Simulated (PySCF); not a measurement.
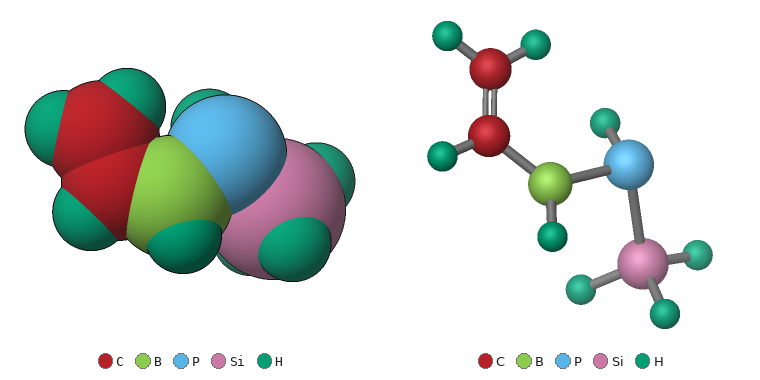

Two views of one molecule.

The computed structure is the end point of a PBE0-D3(BJ)/def2-SVP optimisation. No frequency run is at hand to confirm it as a minimum.

What does the picture show?

The molecule is C2H8BPSi. SMILES: `C=CBP[SiH3]`. It has no ring. Among its groups: alkene, Si–H bond, B–H bond. The point group is C1. Coordination: 2 C trigonal planar; 1 B trigonal planar; 1 P trigonal pyramidal; 1 Si tetrahedral.

The PBE0-D3(BJ)/def2-SVP geometry optimisation behind this (13 atoms in its input) took 28 s on one thread of Arm Neoverse V2, with a peak memory of 0.51 GiB. The host was shared with other jobs.
